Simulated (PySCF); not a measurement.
# C$_{4}$H$_{7}$F$_{2}$O$_{2}$Si (doublet): what the fields show

Input

```
{"job": {"kind": "epr", "basis": "pcH-1"}, "charge": 0, "multiplicity": 2}
C     -1.169557    -1.067051    -0.274380
C     -0.381023    -0.406971     0.849554
O     -1.195997     0.532970     1.501997
Si    -0.974270     2.052325     0.915466
O      0.433181     1.698722     0.106673
C      0.854015     0.397221     0.363283
C      1.525232    -0.159353    -0.887207
F      1.786075    -1.483605    -0.747020
F      2.723078     0.434539    -1.077135
H     -0.615592    -1.894695    -0.706926
H     -2.101920    -1.446046     0.137453
H     -1.407580    -0.336924    -1.045290
H     -0.078051    -1.157668     1.586412
H     -1.946731     2.441870    -0.095666
H      1.610732     0.416740     1.161131
H      0.930809    -0.013131    -1.799755
```

Run with:

```sh
OMP_NUM_THREADS=1 python probes_run.py task.json out
```

Geometry: GFN2-xTB.

The calculation used UKS B3LYP, pcH-1 on C F H O Si, non-relativistic, mean-field spin-orbit, GIAO (PySCF).

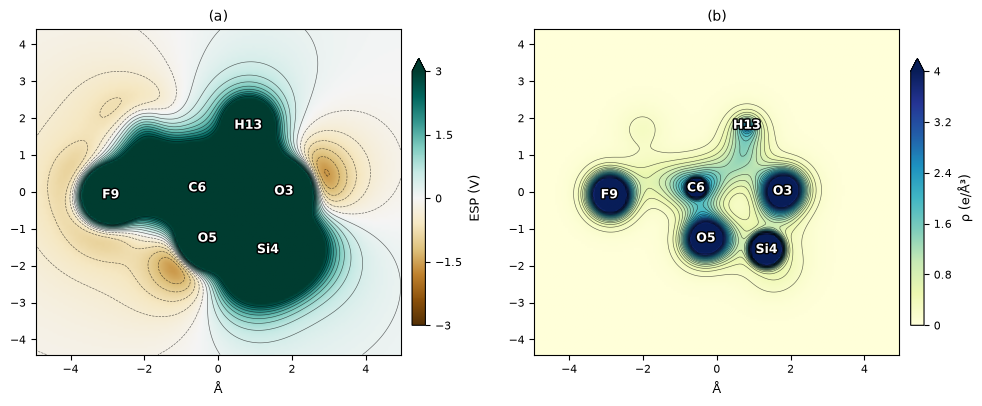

Figure 1. (a) molecular electrostatic potential; (b) electron density on the plane of atoms Si4, O5 and C6.

### What do the fields say about this system?

- The plane passes through O, Si, C, F and H nuclei.
- C–O (1.39 Å): ρ is about 2.1 e/Å³ halfway, with its minimum of 1.8 e/Å³ about 0.5 Å from C.
- Si–O (1.64 Å): the density is about 1.2 e/Å³ at the midpoint.
- In this plane, outside the dense part of the molecule, the potential is most negative (−1.6 V) near O3.

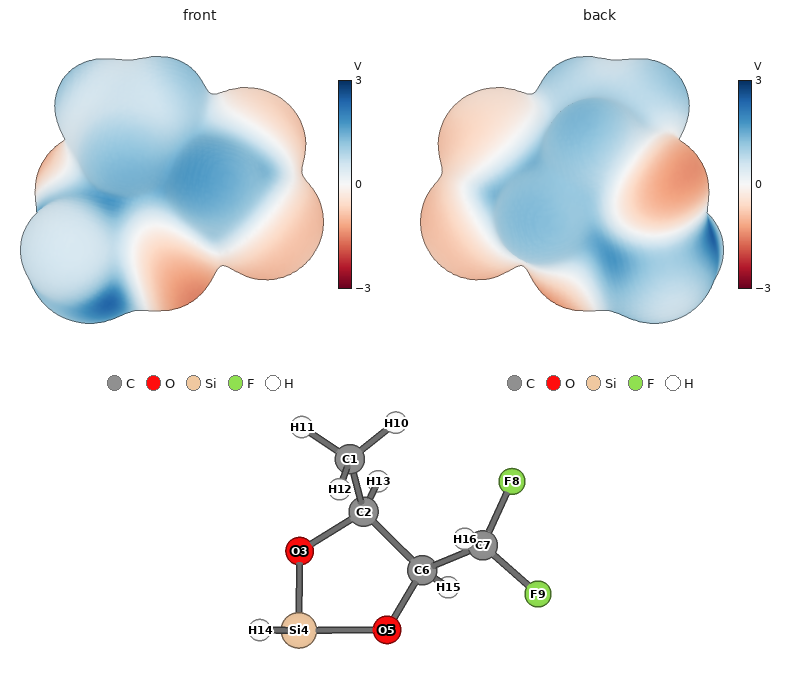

Figure 2. The electrostatic potential painted on the density surface at 0.004 e/bohr³, seen from the front and from behind; the colour scale runs from red (negative) to blue (positive). The bare structure is drawn below in the same view.

### Which sites attract a positive test charge, and which a negative one?

A positive charge is drawn to the negative regions and a negative charge to the positive ones. The most negative region (about −1.4 V) lies over O3 and O5, the most positive (about +2.3 V) over Si4.

Run time: the PySCF run behind this (16 atoms in its input) took 87 s on one thread of AMD EPYC 7R43, with a peak memory of 1.1 GiB. The host was shared with other jobs.
